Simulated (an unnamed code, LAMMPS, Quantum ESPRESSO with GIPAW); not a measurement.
# P6Si7O29: predicting 29Si, 17O and 31P parameters site by site

The model is a phosphosilicate glass of 42 atoms, P6Si7O29, relaxed by DFT.

```
P Si O
1.0
     8.45682    0.13401   -0.27555
     0.13401    8.10696    0.09716
    -0.27555    0.09716    8.12372
P Si O
6 7 29
Direct
  0.48451 0.56991 0.68724
  0.88775 0.77541 0.07898
  0.70142 0.27524 0.13121
  0.82977 0.57584 0.60224
  0.03664 0.30587 0.75332
  0.21385 0.67319 0.22768
  0.94910 0.92311 0.72698
  0.24580 0.38125 0.47210
  0.30838 0.91325 0.67413
  0.24751 0.06461 0.31748
  0.88299 0.03842 0.35294
  0.45853 0.00555 0.02284
  0.55551 0.61898 0.06860
  0.34926 0.61065 0.12817
  0.30793 0.26324 0.33676
  0.87873 0.57564 0.43292
  0.58676 0.15367 0.03387
  0.38322 0.42908 0.62089
  0.10206 0.31000 0.57197
  0.40115 0.99757 0.82821
  0.73838 0.17887 0.30593
  0.05375 0.10023 0.31141
  0.63647 0.55656 0.59163
  0.13345 0.85638 0.71296
  0.32443 0.02402 0.51200
  0.84358 0.30725 0.04399
  0.18840 0.55367 0.37458
  0.86229 0.97891 0.54067
  0.14670 0.37582 0.87775
  0.22521 0.83736 0.30781
  0.98178 0.12831 0.77686
  0.40647 0.73705 0.63650
  0.85076 0.87483 0.23271
  0.51587 0.55201 0.87360
  0.53883 0.82442 0.07851
  0.90453 0.90049 0.93622
  0.85980 0.72471 0.71237
  0.31448 0.05213 0.13144
  0.76485 0.64419 0.05011
  0.59357 0.43413 0.17103
  0.05439 0.67435 0.10762
  0.87187 0.41416 0.71427
```

Atoms are numbered through the whole cell, in this order.

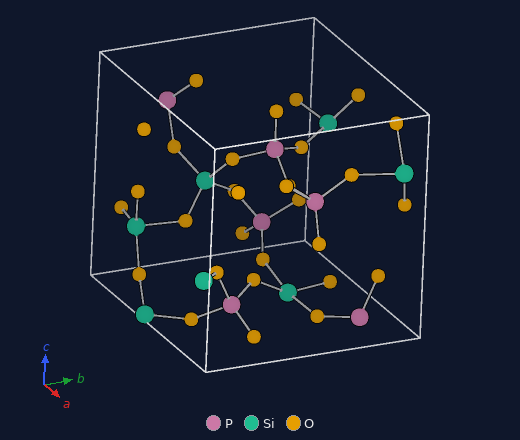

The relaxed model (phosphorus pink, silicon teal, oxygen orange). Bonds to atoms that aren't drawn are left out. Some periodic images of atoms are drawn too.

| atom | surroundings | further | mean bond (Å) | bridge angle (°) |
| --- | --- | --- | --- | --- |
| P1 | Q4 | next 1 P, 3 Si | 1.533 | 149 |
| P2 | Q4 | next 1 P, 3 Si | 1.555 | 143 |
| P3 | Q3 | next 3 Si | 1.569 | 137 |
| P4 | Q3 | next 2 P, 1 Si | 1.560 | 141 |
| P5 | Q3 | next 1 P, 2 Si | 1.561 | 144 |
| P6 | Q4 | next 1 P, 3 Si | 1.547 | 148 |
| Si7 | Si[5] | next 3 P, 2 Si | 1.731 | 148 |
| Si8 | Q4 | next 3 P, 1 Si | 1.629 | 138 |
| Si9 | Q4 | next 1 P, 3 Si | 1.623 | 148 |
| Si10 | Si[5] | next 1 P, 4 Si | 1.714 | 144 |
| Si11 | Q4 | next 2 P, 2 Si | 1.640 | 143 |
| Si12 | Q4 | next 1 P, 3 Si | 1.626 | 152 |
| Si13 | Si[5] | next 4 P, 1 Si | 1.747 | 146 |
| O14 | bridging P-O-Si | - | 1.686 | 151 |
| O15 | bridging Si-O-Si | - | 1.646 | 122 |
| O16 | non-bridging P-O | - | 1.463 | - |
| O17 | bridging P-O-Si | - | 1.618 | 153 |
| O18 | bridging P-O-Si | - | 1.609 | 143 |
| O19 | bridging P-O-Si | - | 1.615 | 141 |
| O20 | bridging Si-O-Si | - | 1.619 | 152 |
| O21 | bridging P-O-Si | - | 1.638 | 127 |
| O22 | bridging Si-O-Si | - | 1.626 | 149 |
| O23 | bridging P-O-P | - | 1.597 | 145 |
| O24 | bridging Si-O-Si | - | 1.630 | 144 |
| O25 | bridging Si-O-Si | - | 1.642 | 144 |
| O26 | non-bridging P-O | - | 1.463 | - |
| O27 | bridging P-O-Si | - | 1.593 | 146 |
| O28 | bridging Si-O-Si | - | 1.648 | 148 |
| O29 | non-bridging P-O | - | 1.466 | - |
| O30 | bridging P-O-Si | - | 1.680 | 156 |
| O31 | bridging P-O-Si | - | 1.643 | 157 |
| O32 | bridging P-O-Si | - | 1.599 | 153 |
| O33 | bridging P-O-Si | - | 1.616 | 150 |
| O34 | bridging P-O-Si | - | 1.613 | 156 |
| O35 | bridging Si-O-Si | - | 1.656 | 153 |
| O36 | bridging P-O-Si | - | 1.657 | 145 |
| O37 | bridging P-O-Si | - | 1.670 | 145 |
| O38 | bridging Si-O-Si | - | 1.623 | 148 |
| O39 | bridging P-O-Si | - | 1.664 | 139 |
| O40 | bridging P-O-Si | - | 1.658 | 132 |
| O41 | bridging P-O-P | - | 1.610 | 139 |
| O42 | bridging P-O-P | - | 1.614 | 132 |

Estimate the calculated NMR parameters of the sites listed (PBE; shieldings by GIPAW, field gradients by a separate PAW run).

To turn shieldings into shifts, lines fitted to measured solids are used. 17O: δ = (262.5 − σ) / 1.175, zero at liquid water, fitted to 6 measured sites in Al2O3, Li2SO4·H2O, MgO and SiO2, with a scatter of 5.3 ppm (standard error over the points kept). Those crystals were relaxed in atoms and cell by the unnamed code on the PAW set used for this model (soft_2). The σ that goes into the line is σ_iso plus the shape term of a spherical sample, 7.7 ppm here. Of the shifts, some of 17O (fitted from -8 to 109 ppm) lie beyond the fitted range, where the error can exceed the scatter.

σ_iso holds no macroscopic shape term. C_Q is for 17O.

| atom | σ_iso (ppm) | span (ppm) | δ_iso (ppm) | C_Q (MHz) | η_Q |
| --- | --- | --- | --- | --- | --- |
| P1 | 343.6 | 34.5 | - | - | - |
| P2 | 330.1 | 99.9 | - | - | - |
| P3 | 321.6 | 263.6 | - | - | - |
| P4 | 327.5 | 297.3 | - | - | - |
| P5 | 336.8 | 320.6 | - | - | - |
| P6 | 341.6 | 110.3 | - | - | - |
| Si7 | 481.8 | 119.4 | - | - | - |
| Si8 | 437.4 | 115.2 | - | - | - |
| Si9 | 441.5 | 89.3 | - | - | - |
| Si10 | 472.3 | 129.7 | - | - | - |
| Si11 | 442.1 | 76.4 | - | - | - |
| Si12 | 449.8 | 39.9 | - | - | - |
| Si13 | 480.5 | 113.2 | - | - | - |
| O14 | 129.0 | - | 107.0 | -8.38 | 0.23 |
| O15 | 167.7 | - | 74.1 | -5.06 | 0.64 |
| O16 | 127.2 | - | 108.5 | -4.70 | 0.24 |
| O17 | 164.8 | - | 76.5 | -8.27 | 0.12 |
| O18 | 175.5 | - | 67.4 | -8.00 | 0.24 |
| O19 | 152.0 | - | 87.4 | -7.58 | 0.12 |
| O20 | 216.1 | - | 32.9 | -6.24 | 0.08 |
| O21 | 149.6 | - | 89.5 | -7.40 | 0.40 |
| O22 | 194.7 | - | 51.1 | -6.54 | 0.22 |
| O23 | 131.8 | - | 104.6 | -8.95 | 0.28 |
| O24 | 197.2 | - | 49.0 | -6.17 | 0.19 |
| O25 | 176.7 | - | 66.4 | -6.15 | 0.34 |
| O26 | 113.7 | - | 120.0 | -4.68 | 0.13 |
| O27 | 157.3 | - | 82.9 | -8.12 | 0.13 |
| O28 | 179.1 | - | 64.4 | -6.96 | 0.39 |
| O29 | 127.9 | - | 107.9 | -4.85 | 0.15 |
| O30 | 123.3 | - | 111.8 | -7.33 | 0.11 |
| O31 | 143.6 | - | 94.6 | -8.74 | 0.19 |
| O32 | 170.2 | - | 71.9 | -7.75 | 0.10 |
| O33 | 163.1 | - | 78.0 | -8.40 | 0.06 |
| O34 | 176.6 | - | 66.5 | -8.41 | 0.11 |
| O35 | 157.7 | - | 82.6 | -7.23 | 0.42 |
| O36 | 128.4 | - | 107.5 | -8.31 | 0.15 |
| O37 | 126.9 | - | 108.8 | -7.86 | 0.18 |
| O38 | 181.4 | - | 62.4 | -6.21 | 0.70 |
| O39 | 127.2 | - | 108.6 | -8.21 | 0.18 |
| O40 | 133.0 | - | 103.6 | -8.69 | 0.37 |
| O41 | 135.7 | - | 101.3 | -9.67 | 0.25 |
| O42 | 104.1 | - | 128.2 | -8.72 | 0.48 |

Non-bridging oxygens have smaller couplings than bridging ones (mean P_Q 4.8 against 7.8 MHz). The mean 31P shift (read from the shieldings) falls with the number of bridging anions, by 10 ppm per bridge from Q3 to Q4, the order on which Qn assignments rest. Over the 15 sites of class bridging P-O-Si, δ_iso rises with the mean bond length, by 4.9 ppm for each 0.01 Å (correlation +0.90). A cell this small, quenched at 20 K/ps, samples local units but gives no reliable shares of them. In tests on four oxide crystals this set-up gave field gradients 2 to 6 % above those of a second PAW code at oxygen, and 10 % below at Al in corundum. The response used a single k-point, (¼, ¼, ¼). In tests on three oxide cells of about 25 atoms that left errors of 1 to 3.5 ppm on Si and Al, under 1 ppm on B, Li and H and 5 to 12 ppm on O (r.m.s., against a shifted 2×2×2 mesh); other nuclei were not tested. Spans missed by up to 10 ppm on Si and Al and by tens of ppm on O, so none are given for anions.

Wall times in the study that this comes from, which may hold more runs than are used here (PBE, Si7P6O29, 42 atoms), on shared hosts:

| program | run | k-mesh | cutoff | hardware | wall time |
| --- | --- | --- | --- | --- | --- |
| unnamed code | SCF and fields at the nuclei | 2×2×2 | 420 eV | 8 threads of Arm Neoverse N1 | 23 s |

Each time is that of one step. Some steps read the files of earlier runs, which need not all be listed here.

[Logs are printed without paths, hosts, clocks, repeated set-up lines and the standing remarks that a program may print on its own settings, such as how far it seeks lower states.]

[Hosts, paths, dates, database ids (printed as entryN), source tags and the programs' standing remarks are cut or masked in the printed files.]

[Where a shifted k mesh is named, it is that of the shielding runs; field gradients and relaxations by the unnamed code can have run on the unshifted mesh.]

[This study's Quantum ESPRESSO runs used a patched development version (8.0dev).]
